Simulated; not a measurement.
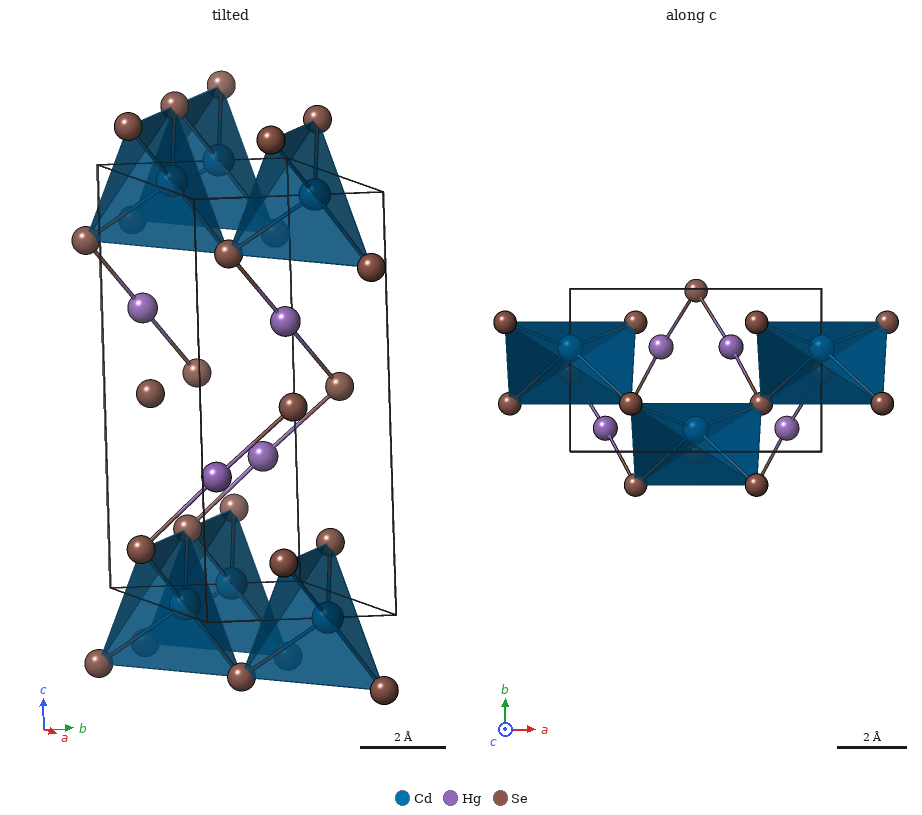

An orthographic polyhedral view of the structure, slightly off an axis and along the c axis. The conventional unit cell is drawn as a box. Some neighbours outside the box are added.

CdHg₂Se₃, space group C2 (No. 5), a = 7.353 Å, b = 4.733 Å, c = 10.064 Å, α = 90.00°, β = 95.62°, γ = 90.00°. The cell started as a structure type filled with these elements by a generator (whether the compound takes this form wasn't checked). Earlier steps of the study, as a rule a relaxation of our own, may have changed the cell and positions, so they can lie some per cent off the listed ones. An electronic-structure calculation with the program was run on it.

This one geometry was computed with an electronic-structure code (DFT, plane waves, PAW) at three levels of theory: LDA, r2SCAN and PBE.

Question: Which level gives the highest pressure at this volume, and what does that say about its equilibrium volume?

Answer: Highest: PBE (0.0 GPa), which points to the largest equilibrium volume. Lowest, with the smallest volume: LDA (-4.5 GPa). Levels within 0.5 GPa of each other can't be told apart.

Question: How does the band gap change with the level of theory?

Answer: LDA: a gap of 0.83 eV, indirect; PBE: a gap of 0.96 eV, indirect; r2SCAN: a gap of 1.24 eV, indirect.

Question: Collect the results in a table.

Answer:
| level | cutoff (eV) | k-mesh of the run's cell | gap (eV) | pressure (GPa) |
| --- | --- | --- | --- | --- |
| LDA | 420 | 8×8×4 | 0.83 | -4.5 |
| r2SCAN | 500 | 8×8×4 | 1.24 | -1.7 |
| PBE | 420 | 8×8×4 | 0.96 | 0.0 |

Gaps are taken on the k-mesh, the band path or extra points of each run.

Wall-clock times with 6 atoms in the input: LDA single point, 62 s; PBE single point, 63 s; r2SCAN single point, 93 s. They ran on 4 threads of Intel Xeon 6975P-C (Granite Rapids). Launch command: `dft run input.yaml --threads 4 --pin off --max-ram 8192MiB --backend cpu --events-out ev --progress --plain --runs-dir out`. Each time covers all that its run computed. The hosts were shared, and the program was a development build.
